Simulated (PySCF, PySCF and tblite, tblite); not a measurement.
# C₇H₁₁F₃: conformers and averaged spectra

Which conformers does C₇H₁₁F₃ (`FC(F)(F)C1CCCCC1`) populate, and what do their averaged NMR parameters look like?

Computed with tblite 0.8.0 (tight binding) and PySCF 2.14.0 (DFT, with response routines of our own); each step states its level. Atoms count from 0 throughout.

### 1 The molecule as given

21 atoms, charge 0, multiplicity 1; geometry from: MMFF94s geometry.

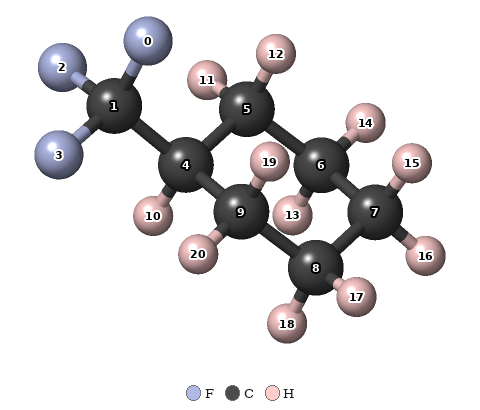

The starting geometry (fluorine light blue, carbon dark grey, hydrogen pink), atoms numbered.

### 2 GFN2-xTB relaxation, conformer 1

What the job is given:

```
{"job": {"xc": "GFN2-xTB", "basis": "xTB", "kind": "relax"}, "charge": 0, "multiplicity": 1}
F      2.369700     0.263200    -1.689600
C      2.382300    -0.027600    -0.381900
F      3.141000     0.905700     0.252300
F      3.028400    -1.205400    -0.238300
C      0.985400    -0.099400     0.226200
C      0.273100     1.258700     0.097100
C     -1.145700     1.206200     0.643400
C     -1.955100     0.102900    -0.013000
C     -1.260300    -1.257800     0.093900
C      0.154800    -1.202700    -0.450900
H      1.080300    -0.344600     1.283100
H      0.838600     2.022500     0.646100
H      0.242400     1.576000    -0.941000
H     -1.110100     1.031700     1.727600
H     -1.642600     2.177900     0.492700
H     -2.118100     0.345400    -1.062900
H     -2.951900     0.045100     0.448700
H     -1.842800    -2.016300    -0.452100
H     -1.240600    -1.564900     1.149700
H      0.126500    -1.030500    -1.532800
H      0.635800    -2.169100    -0.298800
```

On the command line:

```bash
> OMP_NUM_THREADS=1 python ens_run.py task.json out
```

The driver reads the study from task.json and runs its stages one after another.

Log:

```text
step      E/eV     max force
  0    -948.03739    0.699
  1    -948.06649    0.352
  2    -948.07725    0.214
  3    -948.08141    0.096
  4    -948.08254    0.069
  5    -948.08370    0.085
  6    -948.08539    0.109
  7    -948.08715    0.110
  8    -948.08840    0.077
  9    -948.08923    0.074
 10    -948.09006    0.063
 11    -948.09104    0.064
 12    -948.09199    0.074
 13    -948.09272    0.064
 14    -948.09324    0.058
 15    -948.09361    0.050
 16    -948.09385    0.031
 17    -948.09385    0.031
 18    -948.09394    0.025
 19    -948.09410    0.024
 20    -948.09419    0.022
 21    -948.09430    0.023
 22    -948.09439    0.021
 23    -948.09449    0.020
 24    -948.09456    0.017
 25    -948.09462    0.016
 26    -948.09468    0.016
 27    -948.09474    0.016
 28    -948.09479    0.014
 29    -948.09482    0.010
 30    -948.09483    0.009
 31    -948.09485    0.010
 32    -948.09488    0.014
 33    -948.09490    0.012
 34    -948.09492    0.010
 35    -948.09493    0.009
 36    -948.09494    0.008
 37    -948.09494    0.008
 38    -948.09495    0.008
 39    -948.09495    0.006
 40    -948.09496    0.003
```

Relaxing gained 0.058 eV and moved the atoms by 0.04 Å on average (rms).

GFN2-xTB relaxation, conformer 2:

What the job is given:

```
{"job": {"xc": "GFN2-xTB", "basis": "xTB", "kind": "relax"}, "charge": 0, "multiplicity": 1}
F      2.857100    -0.741100    -0.805900
C      2.024700     0.247100    -0.370500
F      1.487000     0.827500    -1.436600
F      2.807300     1.170900     0.244000
C      0.991200    -0.320100     0.615700
C      0.091300     0.778100     1.201200
C     -0.964700     1.297000     0.230700
C     -1.788300     0.160900    -0.347200
C     -0.913500    -0.917300    -0.992500
C      0.139100    -1.432600    -0.021000
H      1.554400    -0.768700     1.434600
H     -0.415900     0.366800     2.088700
H      0.700200     1.618700     1.571400
H     -1.622600     1.993100     0.755400
H     -0.495300     1.869400    -0.573000
H     -2.497600     0.555600    -1.082000
H     -2.397700    -0.295300     0.446500
H     -0.443000    -0.515500    -1.893500
H     -1.547800    -1.746000    -1.317700
H      0.790700    -2.155600    -0.531700
H     -0.365500    -1.976100     0.783000
```

Log:

```text
step      E/eV     max force
  0    -947.95290    0.908
  1    -947.98269    0.377
  2    -947.99422    0.236
  3    -947.99871    0.174
  4    -948.00072    0.111
  5    -948.00256    0.112
  6    -948.00452    0.114
  7    -948.00588    0.081
  8    -948.00661    0.065
  9    -948.00715    0.058
 10    -948.00781    0.071
 11    -948.00856    0.069
 12    -948.00931    0.056
 13    -948.00999    0.056
 14    -948.01061    0.069
 15    -948.01115    0.070
 16    -948.01158    0.055
 17    -948.01195    0.048
 18    -948.01233    0.055
 19    -948.01266    0.043
 20    -948.01288    0.025
 21    -948.01288    0.025
 22    -948.01297    0.020
 23    -948.01314    0.029
 24    -948.01320    0.024
 25    -948.01329    0.022
 26    -948.01335    0.022
 27    -948.01343    0.022
 28    -948.01350    0.020
 29    -948.01358    0.018
 30    -948.01366    0.022
 31    -948.01374    0.022
 32    -948.01382    0.019
 33    -948.01390    0.017
 34    -948.01396    0.016
 35    -948.01403    0.020
 36    -948.01412    0.023
 37    -948.01420    0.021
 38    -948.01428    0.021
 39    -948.01434    0.019
 40    -948.01440    0.019
 41    -948.01446    0.016
 42    -948.01451    0.013
 43    -948.01454    0.011
 44    -948.01457    0.012
 45    -948.01460    0.010
 46    -948.01462    0.008
 47    -948.01463    0.006
 48    -948.01464    0.006
 49    -948.01465    0.006
 50    -948.01465    0.006
 51    -948.01466    0.004
```

The energy fell by 0.062 eV, and the atoms moved 0.05 Å (root mean square).

### 3 DFT optimisation, start 1: PBE0-D3(BJ)/def2-SVP

What the job is given:

```
{"job": {"kind": "geom", "xc": "PBE0", "basis": "def2-SVP", "d3": "d3bj", "grid": 1, "maxiter": 40}, "charge": 0, "multiplicity": 1}
F      2.365333     0.262392    -1.662347
C      2.358443    -0.034163    -0.353345
F      3.122637     0.894755     0.246976
F      3.020078    -1.197602    -0.227567
C      0.957838    -0.097848     0.230950
C      0.267746     1.260825     0.087526
C     -1.143286     1.192810     0.663664
C     -1.953549     0.102777    -0.031318
C     -1.261954    -1.249420     0.113270
C      0.148382    -1.194260    -0.465716
H      1.076080    -0.342688     1.292225
H      0.849452     2.027646     0.603009
H      0.218978     1.525929    -0.971023
H     -1.088809     0.979423     1.733429
H     -1.633062     2.159575     0.539065
H     -2.054997     0.346328    -1.090901
H     -2.955115     0.054398     0.399008
H     -1.836235    -2.020212    -0.402572
H     -1.210266    -1.520303     1.170016
H      0.097490    -0.975516    -1.534674
H      0.645895    -2.157902    -0.340147
```

Log:

```text
step      E/eV     max force
  0    -15562.76296   1.0436
  1    -15562.81480   0.2863
  2    -15562.81714   0.0519
  3    -15562.81720   0.0112
```

Wall time 92 s (1 thread of Arm Neoverse V1, shared host); peak memory 0.86 GiB.

The energy fell by 0.054 eV, and the atoms moved 0.03 Å (root mean square).

### 4 DFT optimisation, start 2: PBE0-D3(BJ)/def2-SVP

What the job is given:

```
{"job": {"kind": "geom", "xc": "PBE0", "basis": "def2-SVP", "d3": "d3bj", "grid": 1, "maxiter": 40}, "charge": 0, "multiplicity": 1}
F      2.842619    -0.739682    -0.771309
C      2.016299     0.231672    -0.339568
F      1.550825     0.832174    -1.441749
F      2.801756     1.139598     0.269894
C      0.964136    -0.319818     0.613942
C      0.081221     0.789816     1.198370
C     -0.967140     1.294664     0.209561
C     -1.810959     0.136711    -0.312937
C     -0.921562    -0.891461    -1.004057
C      0.127985    -1.430169    -0.034501
H      1.560784    -0.757314     1.424771
H     -0.427255     0.378702     2.073216
H      0.709761     1.616435     1.535765
H     -1.603863     2.023980     0.713552
H     -0.485042     1.799490    -0.627940
H     -2.558360     0.510284    -1.014133
H     -2.336853    -0.336585     0.519745
H     -0.438893    -0.432240    -1.867038
H     -1.525633    -1.724840    -1.367218
H      0.788702    -2.132531    -0.546801
H     -0.377448    -1.971941     0.767963
```

Log:

```text
step      E/eV     max force
  0    -15562.70673   0.7850
  1    -15562.75549   0.3783
  2    -15562.75818   0.0623
  3    -15562.75820   0.0067
```

Run time: 90 s. Hardware: 1 thread of Arm Neoverse V1, shared host; peak memory 0.88 GiB.

Relaxing gained 0.051 eV and moved the atoms by 0.03 Å on average (rms).

### 5 Shieldings, conformer 1: PBE0/pcSseg-1

What the job is given:

```
{"job": {"xc": "PBE0", "basis": "pcSseg-1", "kind": "nmr", "pop": true}, "charge": 0, "multiplicity": 1}
F      2.381923     0.249737    -1.665111
C      2.374334    -0.033278    -0.355105
F      3.107356     0.906833     0.254791
F      3.018115    -1.196474    -0.199242
C      0.970327    -0.093732     0.202361
C      0.271871     1.261604     0.093042
C     -1.143859     1.199701     0.654166
C     -1.963294     0.100135    -0.012001
C     -1.265243    -1.250891     0.098282
C      0.151084    -1.199509    -0.463787
H      1.097306    -0.342195     1.271303
H      0.864272     2.030019     0.612270
H      0.236079     1.553006    -0.971012
H     -1.095768     1.010141     1.741704
H     -1.636379     2.177350     0.532638
H     -2.104623     0.349549    -1.079165
H     -2.970558     0.049480     0.431481
H     -1.845262    -2.029330    -0.422147
H     -1.224134    -1.553433     1.160278
H      0.111545    -1.002678    -1.549122
H      0.655988    -2.169090    -0.336095
```

Log:

```text
coarse grid: 17680 points
cycle   1  E = -572.0412998491  dE =  1.390e+00  |g| = 9.020e-01  |ddm| = 3.979e+00
cycle   2  E = -571.9163674126  dE =  1.249e-01  |g| = 1.295e+00  |ddm| = 1.173e+00
cycle   3  E = -572.1880303601  dE = -2.717e-01  |g| = 5.385e-02  |ddm| = 7.055e-01
cycle   4  E = -572.1884290891  dE = -3.987e-04  |g| = 3.274e-02  |ddm| = 6.528e-02
cycle   5  E = -572.1886524275  dE = -2.233e-04  |g| = 8.833e-03  |ddm| = 3.242e-02
cycle   6  E = -572.1886695428  dE = -1.712e-05  |g| = 9.394e-04  |ddm| = 9.558e-03
cycle   7  E = -572.1886697019  dE = -1.591e-07  |g| = 3.869e-04  |ddm| = 1.047e-03
final grid: 172360 points
cycle   8  E = -572.2694611509  dE = -7.425e-05  |g| = 9.303e-03  |ddm| = 3.904e-02
cycle   9  E = -572.2694468463  dE =  1.430e-05  |g| = 1.261e-02  |ddm| = 1.781e-02
cycle  10  E = -572.2694818291  dE = -3.498e-05  |g| = 6.838e-04  |ddm| = 1.002e-02
cycle  11  E = -572.2694819066  dE = -7.751e-08  |g| = 2.384e-04  |ddm| = 7.435e-04
cycle  12  E = -572.2694819144  dE = -7.790e-09  |g| = 8.764e-05  |ddm| = 1.898e-04
cycle  13  E = -572.2694819159  dE = -1.495e-09  |g| = 1.617e-05  |ddm| = 8.146e-05
cycle  14  E = -572.2694819160  dE = -4.775e-11  |g| = 2.420e-06  |ddm| = 1.440e-05
converged SCF energy = -572.2694819160

GIAO shielding tensors (ppm)
atom      isotropic    diamagn.    paramagn.     s11        s22        s33       span
  0 F      276.861     474.923    -198.063    191.529    290.785    348.269    156.740
  1 C       51.408     246.491    -195.083     44.854     49.905     59.466     14.613
  2 F      265.242     472.597    -207.355    175.046    273.215    347.464    172.418
  3 F      265.292     472.516    -207.225    175.108    273.007    347.760    172.652
  4 C      140.803     250.500    -109.697    132.115    132.331    157.962     25.847
  5 C      157.726     247.313     -89.587    154.485    158.648    160.045      5.560
  6 C      157.161     245.920     -88.759    153.580    158.005    159.897      6.317
  7 C      156.756     246.598     -89.842    152.883    156.994    160.389      7.506
  8 C      157.160     245.913     -88.753    153.599    157.947    159.932      6.333
  9 C      157.774     247.240     -89.466    154.491    158.740    160.090      5.599
 10 H       29.774      32.332      -2.558     26.631     29.332     33.359      6.728
 11 H       29.471      30.502      -1.031     23.540     29.502     35.371     11.831
 12 H       30.167      31.148      -0.981     25.775     30.042     34.683      8.909
 13 H       30.152      30.232      -0.080     26.091     28.207     36.159     10.068
 14 H       29.567      28.971       0.596     24.410     27.423     36.868     12.459
 15 H       30.193      29.916       0.277     26.726     27.795     36.058      9.332
 16 H       29.725      28.550       1.175     24.821     27.298     37.056     12.235
 17 H       29.566      28.963       0.603     24.410     27.423     36.864     12.454
 18 H       30.148      30.225      -0.077     26.077     28.207     36.160     10.083
 19 H       30.156      31.126      -0.970     25.745     30.038     34.686      8.941
 20 H       29.481      30.461      -0.980     23.581     29.457     35.405     11.824
```

It took 49 s on 1 thread of Arm Neoverse V1, shared host; peak memory 1.1 GiB.

In short: HOMO -8.90 eV, LUMO 1.29 eV; dipole 2.54 D.

### 6 Single-point energy, conformer 1: PBE0/def2-SVPD

The job, as its differences from that of step 5:

```diff
@@ -1,2 +1,2 @@
-{"job": {"xc": "PBE0", "basis": "pcSseg-1", "kind": "nmr", "pop": true}, "charge": 0, "multiplicity": 1}
+{"job": {"xc": "PBE0", "basis": "def2-SVPD", "kind": "sp"}, "charge": 0, "multiplicity": 1}
 F      2.381923     0.249737    -1.665111
```

Log:

```text
coarse grid: 17680 points
cycle   1  E = -571.7177110050  dE =  1.308e+00  |g| = 8.535e-01  |ddm| = 6.825e+00
cycle   2  E = -571.6024593027  dE =  1.153e-01  |g| = 1.212e+00  |ddm| = 2.423e+00
cycle   3  E = -571.8563164934  dE = -2.539e-01  |g| = 5.400e-02  |ddm| = 1.519e+00
cycle   4  E = -571.8567635713  dE = -4.471e-04  |g| = 2.894e-02  |ddm| = 1.955e-01
cycle   5  E = -571.8569358451  dE = -1.723e-04  |g| = 9.077e-03  |ddm| = 5.426e-02
cycle   6  E = -571.8569549015  dE = -1.906e-05  |g| = 9.938e-04  |ddm| = 2.937e-02
cycle   7  E = -571.8569551038  dE = -2.023e-07  |g| = 3.780e-04  |ddm| = 2.761e-03
final grid: 172360 points
cycle   8  E = -571.9379898639  dE = -7.784e-05  |g| = 9.116e-03  |ddm| = 2.554e-01
cycle   9  E = -571.9379756661  dE =  1.420e-05  |g| = 1.234e-02  |ddm| = 3.496e-02
cycle  10  E = -571.9380095314  dE = -3.387e-05  |g| = 6.404e-04  |ddm| = 1.761e-02
cycle  11  E = -571.9380096123  dE = -8.095e-08  |g| = 2.013e-04  |ddm| = 2.519e-03
cycle  12  E = -571.9380096188  dE = -6.518e-09  |g| = 8.636e-05  |ddm| = 4.201e-04
cycle  13  E = -571.9380096204  dE = -1.549e-09  |g| = 1.556e-05  |ddm| = 2.375e-04
cycle  14  E = -571.9380096204  dE = -4.366e-11  |g| = 3.266e-06  |ddm| = 3.411e-05
converged SCF energy = -571.9380096204
```

Run time: 39 s. Hardware: 1 thread of Arm Neoverse V1, shared host; peak memory 1.1 GiB.

This run: HOMO -8.89 eV, LUMO 0.61 eV; dipole 2.69 D.

(Continued in part 2 of 2.)
